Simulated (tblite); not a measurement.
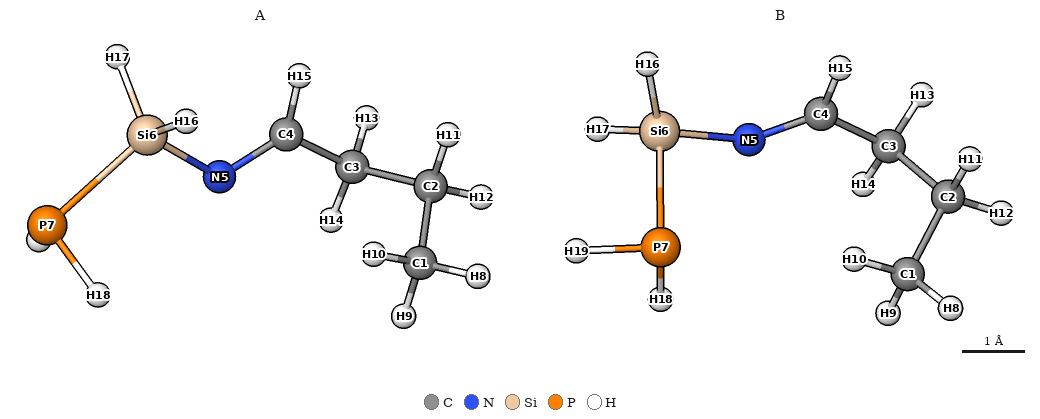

Two geometries of C4H12NPSi, drawn at one scale. One is the start of a relaxation, the other its converged end. Style: ball-and-stick. Shown at a tilt.

All numbers below come from GFN2-xTB geometry optimisation, gas phase (tblite). 

Q: Which of the two is the end point?

A: Structure B is the relaxed one. The largest move after the best rigid fit is that of H19, 2.18 Å. Largest moves by element: H 2.18 Å, P 1.69 Å, N 0.67 Å, C 0.59 Å, Si 0.46 Å. Near-neighbour distances that change, for instance: Si6–P7 2.202 → 2.250 Å, C4–N5 1.297 → 1.253 Å, P7–H18 1.422 → 1.381 Å, N5–Si6 1.740 → 1.707 Å. Among the angles between lasting bonds that change: C4–N5–Si6 115.2° → 137.0°, N5–Si6–H16 108.6° → 120.7°, N5–Si6–H17 108.5° → 103.0°. Among other motions, groups turn about Si6–P7 by about 115°, N5–Si6 by about 75°. The energy falls by 0.432 eV in 260 geometry steps.

The GFN2-xTB geometry optimisation behind this (19 atoms in its input) took 2.2 s on one thread of Arm Neoverse V1, with a peak memory of 0.18 GiB. The host was shared with other jobs.
